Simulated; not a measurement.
# B4O3: what a guessed cell relaxes into, part 2 of 4

Where does this trial cell of B4O3 go when cell and atoms are let free?

DFT PBE, scalar-relativistic, plane waves, PAW.

### Step 3. Rough relaxation on the coarse mesh

The input, input.yaml:

```yaml
crystal:
  lattice:
    - [2.41064679, 0.0, 0.0]
    - [-1.2053234, 2.08768136, 0.0]
    - [0.0, 0.0, 9.44973544]
  atoms:
    - { symbol: B, position: [0.0, 0.0, 0.625] }
    - { symbol: B, position: [0.0, 0.0, 0.875] }
    - { symbol: B, position: [0.0, 0.0, 0.125] }
    - { symbol: B, position: [0.0, 0.0, 0.375] }
    - { symbol: O, position: [0.33333333, 0.66666667, 0.75] }
    - { symbol: O, position: [0.33333333, 0.66666667, 0.0] }
    - { symbol: O, position: [0.33333333, 0.66666667, 0.25] }
basis:
  ecutwfc: 420
kpoints:
  mp_grid: { grid: [9, 9, 2] }
hamiltonian:
  xc: pbe
scf:
  occupations: { method: gaussian, width: 0.1 }
  lower_state_search: "off"
output:
  forces: true
  stress: true
  eigenvalues: true
relax:
  adjacent_minimum: "off"
  f_tol: 0.04
  max_steps: 70
  cell: { stress_tol: 0.4 }
```

On the command line:

```bash
> dft run input.yaml --threads 1 --pin off --max-ram 2048MiB --backend cpu --events-out ev --progress --plain --runs-dir out
```

Log:

```text
Warning: RAYON_NUM_THREADS=1 ignored (pool sized by the plan → 1); use --threads N
Engine: dft, aarch64-unknown-linux-gnu
Pseudopotentials: kind: paw
Pseudopotential: B, paw, valence charge 3, recommended cutoff 420 eV (normal), B.paw
Pseudopotential: O, paw, valence charge 6, recommended cutoff 420 eV (normal), O.paw
Functional definition: PBE
  parameter kappa = 0.804
  parameter beta = 0.06672455060314922
  exchange = pbe_x(kappa = kappa, mu = beta*pi^2/3)
  correlation = pbe_c(beta = beta)
Crystal: 7 atoms, lattice volume = 47.557 Å³
Basis set: ecut = 420 eV, 901 PW (Γ), exchange–correlation on 36×36×128 points (8 copies of the dense FFT grid, shifted against one another)
Bands: 22, of which v1, the nominal top of the filled ones, is band 15 counted from 1 (14 counted from 0)
Symmetry: 12 space group operations
Space group: P-6m2 (ITA 187), of the structure as read, at distance tolerance 3.6e-5 Å
k-points: 24 of 162 (time reversal used)
Non-local potential: B, projectors of the file, l = 0: 2, l = 1: 2, l = 2: 1
Non-local potential: O, projectors of the file, l = 0: 2, l = 1: 2, l = 2: 1
PAW form: soft (Blöchl's): semilocal exchange-correlation on the pseudo side does not see the compensation charge
PAW one-centre angular grid: B, 110 points (default); XC on 64 Gauss nodes
PAW one-centre angular grid: O, 110 points (default); XC on 64 Gauss nodes
Initial density: superposition of atomic densities (neutral atoms: chi_scale 0, normalization atom), corrected by the library's trained network
Initial wavefunctions: pseudopotential atomic-orbital guess
Functional: x = pbe(κ = 0.804, μ = 0.2195149727645171), c = pbe(β = 0.06672455060314922)
SCF iter   1: F=—  HF=-2310.683894 eV  |F-HF|=—  |Δ(HF+E_count)|=         —  Δρ=1.20e-2  dr2=3.48e-2  ethr=1.77e-3  ⟨swp⟩=5.1  Hψ=2377  notcnv=0  defer=4
preconditioner: auto → none  [insulator: Δε(μ)=0.139 eV  Ē_g=14.234 eV  σ=0.100 eV  W_gap=0.52  n_scr=6 (ndim 8)  ℏωp=29.5 eV  f_vac=0.000  D(μ)=2.21/eV (n_scr^D=8)  ε∞_Penn≈5.3]
SCF iter   2: F=—  HF=-2310.679064 eV  |F-HF|=—  |Δ(HF+E_count)|=   4.83e-3  Δρ=4.79e-3  dr2=3.48e-3  ethr=1.16e-4  ⟨swp⟩=1.8  Hψ=941  notcnv=0  defer=5
SCF iter   3: F=—  HF=-2310.679837 eV  |F-HF|=—  |Δ(HF+E_count)|=   7.73e-4  Δρ=1.02e-3  dr2=1.75e-4  ethr=1.16e-5  ⟨swp⟩=1.2  Hψ=533  notcnv=0  defer=5
SCF iter   4: F=—  HF=-2310.679927 eV  |F-HF|=—  |Δ(HF+E_count)|=   9.05e-5  Δρ=1.42e-4  dr2=7.14e-5  ethr=5.83e-7  ⟨swp⟩=2.7  Hψ=783  notcnv=0  defer=5
SCF iter   5: F=—  HF=-2310.679908 eV  |F-HF|=—  |Δ(HF+E_count)|=   1.88e-5  Δρ=7.21e-5  dr2=9.61e-7  ethr=2.38e-7  ⟨swp⟩=1.4  Hψ=490  notcnv=0  defer=5
SCF iter   6: F=-2310.679909 eV  HF=-2310.679909 eV  |F-HF|=6.83e-8  |Δ(HF+E_count)|=   4.60e-7  Δρ=1.33e-5  dr2=9.49e-8  ethr=3.33e-10  ⟨swp⟩=9.0  Hψ=2460  notcnv=0
SCF 1 converged in 6 iterations: F = -2310.679909 eV  dr2 = 9.49e-8
relax step   1: F+E_penalty+E_count = -2310.67990889 eV  Δ(F+E_penalty+E_count) = +0.000e0 eV  max|allowed force component| = 2.850e0 eV/Å  Δτ_max = 0.0000 Å  P = +12.208 GPa  Ω = 47.557 Å³  (6 SCF iters, dr2 threshold 1.00e-7 eV, accepted)
[... from here on, the SCF cycles and remarks between the steps are left out ...]
relax step   2: F+E_penalty+E_count = -2311.37044197 eV  Δ(F+E_penalty+E_count) = -6.905e-1 eV  max|allowed force component| = 2.286e0 eV/Å  Δτ_max = 0.1942 Å  P = +9.906 GPa  Ω = 46.174 Å³  energy of the carried Pulay correction = +7.482e-3 eV  (6 SCF iters, dr2 threshold 7.00e-7 eV, accepted)
relax step   3: F+E_penalty+E_count = -2311.95360665 eV  Δ(F+E_penalty+E_count) = -5.832e-1 eV  max|allowed force component| = 2.485e0 eV/Å  Δτ_max = 0.1947 Å  P = +11.100 GPa  Ω = 46.038 Å³  energy of the carried Pulay correction = +8.232e-3 eV  (7 SCF iters, dr2 threshold 7.00e-7 eV, accepted)
relax step   4: F+E_penalty+E_count = -2313.06548343 eV  Δ(F+E_penalty+E_count) = -1.112e0 eV  max|allowed force component| = 4.114e0 eV/Å  Δτ_max = 0.1541 Å  P = -5.013 GPa  Ω = 50.007 Å³  energy of the carried Pulay correction = -1.273e-2 eV  (7 SCF iters, dr2 threshold 7.00e-7 eV, accepted)
relax step   5: F+E_penalty+E_count = -2314.67114841 eV  Δ(F+E_penalty+E_count) = -1.606e0 eV  max|allowed force component| = 2.846e0 eV/Å  Δτ_max = 0.1964 Å  P = -9.811 GPa  Ω = 52.655 Å³  energy of the carried Pulay correction = -2.580e-2 eV  (9 SCF iters, dr2 threshold 7.00e-7 eV, accepted)
relax step   6: F+E_penalty+E_count = -2316.14747640 eV  Δ(F+E_penalty+E_count) = -1.476e0 eV  max|allowed force component| = 1.095e0 eV/Å  Δτ_max = 0.1951 Å  P = -5.670 GPa  Ω = 53.955 Å³  energy of the carried Pulay correction = -3.196e-2 eV  (9 SCF iters, dr2 threshold 7.00e-7 eV, accepted)
relax step   7: F+E_penalty+E_count = -2317.20319952 eV  Δ(F+E_penalty+E_count) = -1.056e0 eV  max|allowed force component| = 1.121e0 eV/Å  Δτ_max = 0.0526 Å  P = -6.298 GPa  Ω = 53.866 Å³  energy of the carried Pulay correction = -3.154e-2 eV  (6 SCF iters, dr2 threshold 7.00e-7 eV, accepted)
relax step   8: F+E_penalty+E_count = -2317.92487866 eV  Δ(F+E_penalty+E_count) = -7.217e-1 eV  max|allowed force component| = 1.247e0 eV/Å  Δτ_max = 0.0695 Å  P = +3.381 GPa  Ω = 52.594 Å³  energy of the carried Pulay correction = -2.550e-2 eV  (9 SCF iters, dr2 threshold 7.00e-7 eV, accepted)
relax step   9: F+E_penalty+E_count = -2318.13195251 eV  Δ(F+E_penalty+E_count) = -2.071e-1 eV  max|allowed force component| = 8.309e-1 eV/Å  Δτ_max = 0.0706 Å  P = +1.124 GPa  Ω = 52.751 Å³  energy of the carried Pulay correction = -2.626e-2 eV  (7 SCF iters, dr2 threshold 7.00e-7 eV, accepted)
relax step  10: F+E_penalty+E_count = -2318.16091496 eV  Δ(F+E_penalty+E_count) = -2.896e-2 eV  max|allowed force component| = 1.679e-1 eV/Å  Δτ_max = 0.0545 Å  P = -2.582 GPa  Ω = 54.544 Å³  energy of the carried Pulay correction = -3.471e-2 eV  (7 SCF iters, dr2 threshold 7.00e-7 eV, accepted)
relax step  11: F+E_penalty+E_count = -2318.16928593 eV  Δ(F+E_penalty+E_count) = -8.371e-3 eV  max|allowed force component| = 6.647e-2 eV/Å  Δτ_max = 0.0067 Å  P = +1.446 GPa  Ω = 53.562 Å³  energy of the carried Pulay correction = -3.012e-2 eV  (6 SCF iters, dr2 threshold 7.00e-7 eV, accepted)
relax step  12: F+E_penalty+E_count = -2318.16916108 eV  Δ(F+E_penalty+E_count) = +1.249e-4 eV  max|allowed force component| = 1.034e-1 eV/Å  Δτ_max = 0.0045 Å  P = +0.037 GPa  Ω = 53.914 Å³  energy of the carried Pulay correction = -3.177e-2 eV  (6 SCF iters, dr2 threshold 7.00e-7 eV, accepted)
relax step  13: F+E_penalty+E_count = -2318.16963578 eV  Δ(F+E_penalty+E_count) = -4.747e-4 eV  max|allowed force component| = 3.006e-3 eV/Å  Δτ_max = 0.0031 Å  P = +0.002 GPa  Ω = 53.902 Å³  energy of the carried Pulay correction = -3.171e-2 eV  (6 SCF iters, dr2 threshold 6.68e-7 eV, accepted)
relax step  14: F+E_penalty+E_count = -2318.53165808 eV  Δ(F+E_penalty+E_count) = -3.620e-1 eV  max|allowed force component| = 5.292e-2 eV/Å  Δτ_max = 0.0000 Å  P = +6.287 GPa  Ω = 53.902 Å³  stress off target by 1.54e1 GPa  SCF on the basis re-selected at this cell (its energy is not comparable with the rows above)  (7 SCF iters)
relax step  15: F+E_penalty+E_count = -2318.66348558 eV  Δ(F+E_penalty+E_count) = -1.318e-1 eV  max|allowed force component| = 1.349e-1 eV/Å  Δτ_max = 0.0632 Å  P = +3.464 GPa  Ω = 56.243 Å³  energy of the carried Pulay correction = -1.343e-2 eV  (8 SCF iters, dr2 threshold 7.00e-7 eV, accepted)
relax step  16: F+E_penalty+E_count = -2318.70533788 eV  Δ(F+E_penalty+E_count) = -4.185e-2 eV  max|allowed force component| = 6.347e-2 eV/Å  Δτ_max = 0.0529 Å  P = +0.505 GPa  Ω = 58.678 Å³  energy of the carried Pulay correction = -3.239e-2 eV  (8 SCF iters, dr2 threshold 7.00e-7 eV, accepted)
relax step  17: F+E_penalty+E_count = -2318.69736665 eV  Δ(F+E_penalty+E_count) = +7.971e-3 eV  max|allowed force component| = 1.397e-1 eV/Å  Δτ_max = 0.0317 Å  P = +0.418 GPa  Ω = 59.902 Å³  energy of the carried Pulay correction = -4.431e-2 eV  (6 SCF iters, dr2 threshold 7.00e-7 eV, accepted)
relax step  18: F+E_penalty+E_count = -2318.70141401 eV  Δ(F+E_penalty+E_count) = -4.047e-3 eV  max|allowed force component| = 1.121e-2 eV/Å  Δτ_max = 0.0073 Å  P = -0.053 GPa  Ω = 59.694 Å³  energy of the carried Pulay correction = -4.213e-2 eV  (5 SCF iters, dr2 threshold 7.00e-7 eV, accepted)
relax step  19: F+E_penalty+E_count = -2318.77573624 eV  Δ(F+E_penalty+E_count) = -7.432e-2 eV  max|allowed force component| = 2.537e-2 eV/Å  Δτ_max = 0.0000 Å  P = +0.670 GPa  Ω = 59.694 Å³  stress off target by 2.30e0 GPa  SCF on the basis re-selected at this cell (its energy is not comparable with the rows above)  (7 SCF iters)
relax step  20: F+E_penalty+E_count = -2318.78659694 eV  Δ(F+E_penalty+E_count) = -1.086e-2 eV  max|allowed force component| = 2.662e-2 eV/Å  Δτ_max = 0.0344 Å  P = +0.375 GPa  Ω = 61.027 Å³  energy of the carried Pulay correction = -6.425e-3 eV  (9 SCF iters, dr2 threshold 7.00e-7 eV, accepted)
relax step  21: F+E_penalty+E_count = -2318.78543166 eV  Δ(F+E_penalty+E_count) = +1.165e-3 eV  max|allowed force component| = 6.674e-2 eV/Å  Δτ_max = 0.0427 Å  P = +0.266 GPa  Ω = 62.670 Å³  energy of the carried Pulay correction = -1.587e-2 eV  (9 SCF iters, dr2 threshold 7.00e-7 eV, accepted)
relax step  22: F+E_penalty+E_count = -2318.78533556 eV  Δ(F+E_penalty+E_count) = +9.609e-5 eV  max|allowed force component| = 7.307e-2 eV/Å  Δτ_max = 0.0012 Å  P = +0.637 GPa  Ω = 62.560 Å³  energy of the carried Pulay correction = -1.525e-2 eV  (5 SCF iters, dr2 threshold 7.00e-7 eV, rejected (line search))
relax step  23: F+E_penalty+E_count = -2318.78536505 eV  Δ(F+E_penalty+E_count) = +6.660e-5 eV  max|allowed force component| = 3.421e-3 eV/Å  Δτ_max = 0.0003 Å  P = +0.101 GPa  Ω = 62.725 Å³  energy of the carried Pulay correction = -1.622e-2 eV  (8 SCF iters, accepted)
relax step  24: F+E_penalty+E_count = -2318.80769638 eV  Δ(F+E_penalty+E_count) = -2.233e-2 eV  max|allowed force component| = 3.181e-3 eV/Å  Δτ_max = 0.0000 Å  P = +0.289 GPa  Ω = 62.725 Å³  stress off target by 9.17e-1 GPa  SCF on the basis re-selected at this cell (its energy is not comparable with the rows above)  (6 SCF iters)
relax step  25: F+E_penalty+E_count = -2318.80781329 eV  Δ(F+E_penalty+E_count) = -1.169e-4 eV  max|allowed force component| = 8.151e-3 eV/Å  Δτ_max = 0.0205 Å  P = +0.140 GPa  Ω = 63.618 Å³  energy of the carried Pulay correction = -3.954e-3 eV  (7 SCF iters, dr2 threshold 7.00e-7 eV, accepted)
relax step  26: F+E_penalty+E_count = -2318.80287106 eV  Δ(F+E_penalty+E_count) = +4.942e-3 eV  max|allowed force component| = 7.963e-2 eV/Å  Δτ_max = 0.0294 Å  P = -0.319 GPa  Ω = 64.978 Å³  energy of the carried Pulay correction = -1.080e-2 eV  (8 SCF iters, dr2 threshold 4.13e-7 eV, accepted)
relax step  27: F+E_penalty+E_count = -2318.80346994 eV  Δ(F+E_penalty+E_count) = -5.989e-4 eV  max|allowed force component| = 1.105e-2 eV/Å  Δτ_max = 0.0012 Å  P = -0.004 GPa  Ω = 64.919 Å³  energy of the carried Pulay correction = -1.049e-2 eV  (5 SCF iters, dr2 threshold 3.96e-7 eV, accepted)
relax step  28: F+E_penalty+E_count = -2318.81626933 eV  Δ(F+E_penalty+E_count) = -1.280e-2 eV  max|allowed force component| = 1.118e-2 eV/Å  Δτ_max = 0.0000 Å  P = +0.089 GPa  Ω = 64.919 Å³  stress off target by 4.35e-1 GPa  SCF on the basis re-selected at this cell (its energy is not comparable with the rows above)  (6 SCF iters)
relax step  29: F+E_penalty+E_count = -2318.81433761 eV  Δ(F+E_penalty+E_count) = +1.932e-3 eV  max|allowed force component| = 2.807e-3 eV/Å  Δτ_max = 0.0173 Å  P = +0.047 GPa  Ω = 65.707 Å³  energy of the carried Pulay correction = -3.371e-3 eV  (7 SCF iters, dr2 threshold 4.73e-7 eV, accepted)
relax step  30: F+E_penalty+E_count = -2318.81160544 eV  Δ(F+E_penalty+E_count) = +2.732e-3 eV  max|allowed force component| = 1.092e-2 eV/Å  Δτ_max = 0.0147 Å  P = +0.028 GPa  Ω = 66.370 Å³  energy of the carried Pulay correction = -6.445e-3 eV  (9 SCF iters, accepted)
relax step  31: F+E_penalty+E_count = -2318.81892025 eV  Δ(F+E_penalty+E_count) = -7.315e-3 eV  max|allowed force component| = 9.414e-3 eV/Å  Δτ_max = 0.0000 Å  P = +0.076 GPa  Ω = 66.370 Å³  stress off target by 3.08e-1 GPa  SCF on the basis re-selected at this cell (its energy is not comparable with the rows above)  (6 SCF iters)
basis re-selected at this cell: Δ(F+E_penalty+E_count) = -7.315e-3 eV, ΔP = +0.048 GPa vs the last step (what re-selecting the basis moved, of the pressure what is left beyond the Pulay correction that the steps carried, after the strain that the cell walked since its last selection, with what the two solves' SCF thresholds leave and, on support functions, any second-order correction that the steps lacked; it is no measure of the basis error at this ecutwfc). This SCF's stress stands 3.08e-1 GPa from its target on what of the cell is left free (relax.cell.stress_tol is 4.00e-1 GPa) and its largest allowed force component is 9.41e-3 eV/Å (relax.f_tol is 4.00e-2 eV/Å): within both
SCF converged after 6 iterations
Free energy (F): -2318.818920 eV
Harris-Foulkes:  -2318.818920 eV  (|F-HF|=1.26e-10)
Internal energy: -2318.817106 eV  (E = F + TS)
E sigma→0 (E₀):  -2318.818013 eV
Entropy (-TS):   -0.001815 eV (-0.259 meV/atom)
Fermi energy:    6.431274 eV
--- Per-component energies (eV) ---
  E_band       = -97.653165
  E_kinetic    = 710.786498
  E_local      = -5535.464068  (includes V_loc(G=0)·N_el)
  E_nonlocal   = 191.113982
  E_hartree    = 2541.193945
  E_xc         = -344.146445
  E_vxc        = -427.977787  (∫ρ·V_xc dr)
  E_paw        = -788.827171  (= ΣΔE_a)
  E_vpaw       = -118.507958  (= ΣTr[D̂ρ^β])
  E_aug_tail   = 0.007558  (compensation charges beyond the density's cutoff)
  E_ewald      = 906.518596
  E_smearing   = -0.001815  (= −TS)
  E_closure    = 0.000000  (closes the sum)
  Σ components = -2318.818920   (vs F -2318.818920, Δ=0.00e0)
--- Forces (eV/Å), atoms counted from 1 ---
  atom   1  B     -0.00000000     0.00000000     0.00469288
  atom   2  B     -0.00000000     0.00000000     0.00189385
  atom   3  B     -0.00000000     0.00000000    -0.00189385
  atom   4  B     -0.00000000     0.00000000    -0.00469288
  atom   5  O      0.00000000    -0.00000000    -0.00941396
  atom   6  O      0.00000000    -0.00000000     0.00000000
  atom   7  O     -0.00000000    -0.00000000     0.00941396
  max |Σ_I F_I| component: 2.87e-16 eV/Å
--- Stress (GPa, compression-positive) ---
       -0.039335       0.000000      -0.000000
        0.000000      -0.039335      -0.000000
       -0.000000      -0.000000       0.307625
  P = ⅓ Tr σ = 0.0763 GPa (0.763 kbar)
--- Band table (eV; the first three rows and the last of 24) ---
  k-point 0: bands = ["-19.5952", "-19.2729", "-14.8080", "-6.3558", "-5.4400", "-1.6980", "-1.4961", "1.5593", "1.5593", "1.6236", "1.6236", "2.1861", "2.8533", "6.3554", "6.3554", "9.0103", "10.6273", "12.8982", "12.9393", "14.7573", "14.7573", "14.8008"]
  k-point 1: bands = ["-19.5952", "-19.2729", "-14.8079", "-6.3561", "-5.4392", "-1.7456", "-1.4412", "1.5591", "1.5591", "1.6232", "1.6232", "2.1195", "2.9220", "6.3552", "6.3552", "8.9057", "10.9137", "12.2141", "13.5430", "14.6893", "14.7571", "14.7571"]
  k-point 2: bands = ["-19.3285", "-19.0113", "-14.5254", "-5.9817", "-5.1446", "-1.5193", "-1.1328", "0.3696", "0.4481", "1.1842", "1.2596", "2.3925", "3.2125", "5.0224", "6.1460", "9.7475", "10.9531", "12.7660", "13.1010", "14.1587", "14.2487", "14.6015"]
  k-point 23: bands = ["-15.8542", "-15.6204", "-10.9213", "-5.5234", "-5.3322", "-5.2288", "-5.1710", "-1.2096", "-1.0134", "0.7484", "1.0018", "2.7938", "3.7919", "3.7919", "4.6905", "7.7238", "7.7245", "7.7751", "8.3602", "9.4427", "10.5144", "13.1698"]
--- Relaxed structure (26 steps of the walk, 25 accepted, 5 SCFs on fresh bases) ---
  F+E_penalty+E_count = -2318.81892025 eV   max|allowed force component| = 9.414e-3 eV/Å   (the final SCF, on the basis selected at the relaxed cell)
  cell:  # Å, volume = 66.3698 Å³
    - [2.3326501308199132, 2.793350297911235e-9, -2.043430856965559e-17]
    - [-1.1663250678290689, 2.0201342700344633, 1.0217154306019525e-17]
    - [-8.0102489783789e-17, 5.882735431288228e-33, 14.084476863113032]
  atoms:
    - { symbol: B, position: [1.5194678118320825e-17, -4.7580986835123774e-17, 0.5612907170352524] }
    - { symbol: B, position: [8.902476411464406e-18, -4.758098682642322e-17, 0.8980383411611306] }
    - { symbol: B, position: [1.2244628799796199e-17, -4.75809868310446e-17, 0.1019616588388695] }
    - { symbol: B, position: [5.9524270929397214e-18, -4.758098682234402e-17, 0.438709282964748] }
    - { symbol: O, position: [0.3333333333333334, 0.6666666666666669, 0.8489373218900668] }
    - { symbol: O, position: [0.33333333333333337, 0.6666666666666669, -2.0979858409687389e-19] }
    - { symbol: O, position: [0.33333333333333337, 0.6666666666666669, 0.15106267810993357] }
```

Wall time 94 s (1 thread of Arm Neoverse V2, shared host); peak memory 0.33 GiB.

Step by step:

| step | E - E(step 1) (eV/cell) | largest force component (eV/Å) | pressure (GPa) | volume (Å³) |
| --- | --- | --- | --- | --- |
| 1 | 0.0000 | 2.8499 | 12.21 | 47.56 |
| 2 | -0.6905 | 2.2860 | 9.91 | 46.17 |
| 3 | -1.2737 | 2.4846 | 11.10 | 46.04 |
| 4 | -2.3856 | 4.1143 | -5.01 | 50.01 |
| 5 | -3.9912 | 2.8457 | -9.81 | 52.66 |
| 6 | -5.4676 | 1.0955 | -5.67 | 53.96 |
| 7 | -6.5233 | 1.1214 | -6.30 | 53.87 |
| 8 | -7.2450 | 1.2469 | 3.38 | 52.59 |
| 9 | -7.4520 | 0.8309 | 1.12 | 52.75 |
| 10 | -7.4810 | 0.1679 | -2.58 | 54.54 |
| 11 | -7.4894 | 0.0665 | 1.45 | 53.56 |
| 12 | -7.4893 | 0.1034 | 0.04 | 53.91 |
| 13 | -7.4897 | 0.0030 | 0.00 | 53.90 |
| 14 | -7.8517 | 0.0529 | 6.29 | 53.90 |
| 15 | -7.9836 | 0.1349 | 3.46 | 56.24 |
| 16 | -8.0254 | 0.0635 | 0.51 | 58.68 |
| 17 | -8.0175 | 0.1397 | 0.42 | 59.90 |
| 18 | -8.0215 | 0.0112 | -0.05 | 59.69 |
| 19 | -8.0958 | 0.0254 | 0.67 | 59.69 |
| 20 | -8.1067 | 0.0266 | 0.37 | 61.03 |
| 21 | -8.1055 | 0.0667 | 0.27 | 62.67 |
| 22 | -8.1054 | 0.0731 | 0.64 | 62.56 |
| 23 | -8.1055 | 0.0034 | 0.10 | 62.72 |
| 24 | -8.1278 | 0.0032 | 0.29 | 62.72 |
| 25 | -8.1279 | 0.0082 | 0.14 | 63.62 |
| 26 | -8.1230 | 0.0796 | -0.32 | 64.98 |
| 27 | -8.1236 | 0.0111 | 0.00 | 64.92 |
| 28 | -8.1364 | 0.0112 | 0.09 | 64.92 |
| 29 | -8.1344 | 0.0028 | 0.05 | 65.71 |
| 30 | -8.1317 | 0.0109 | 0.03 | 66.37 |
| 31 | -8.1390 | 0.0094 | 0.08 | 66.37 |

Step 1 is the start. Steps 14, 19, 24, 28, 31 each repeat the geometry before them on a plane-wave basis chosen anew, so the energy can jump there without any move. Step 22 was tried and not accepted. The walk judges its steps with a correction for the finite basis (Pulay term) that this column leaves out, so accepted steps can climb here and lower ones be refused.

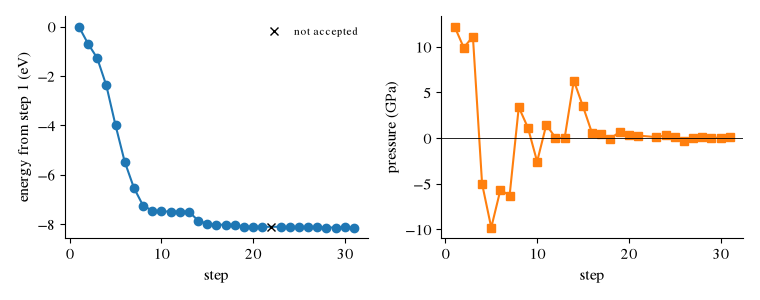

Energy and pressure along the relaxation.

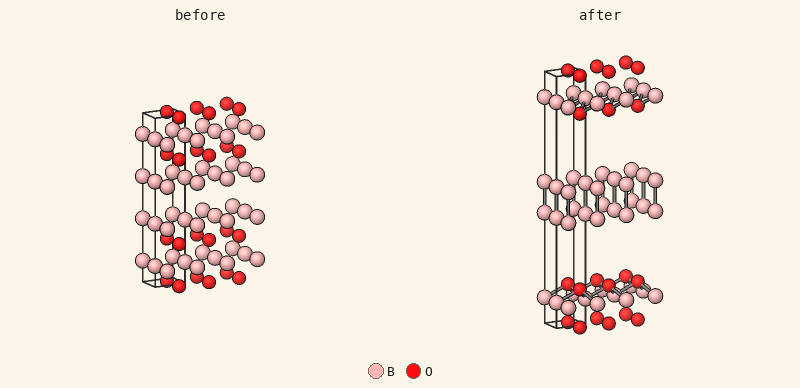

Before and after, at one scale.

|  | before | after | change |
| --- | --- | --- | --- |
| a (Å) | 2.411 | 2.333 | -3.2 % |
| b (Å) | 2.411 | 2.333 | -3.2 % |
| c (Å) | 9.450 | 14.084 | +49.0 % |
| volume (Å³/atom) | 6.79 | 9.48 | +39.6 % |
| shortest distance (Å) | 1.825 | 1.514 | -17.1 % |
| space group (0.01 Å) | P-6m2 | P-6m2 | same |

The end holds layers, chains or molecules that no bond joins, and this functional has no dispersion term, so the space between them comes out too large.

The run keeps the 12 symmetry operations of the start, so it could not have lowered the symmetry.

(Continued in part 3 of 4.)
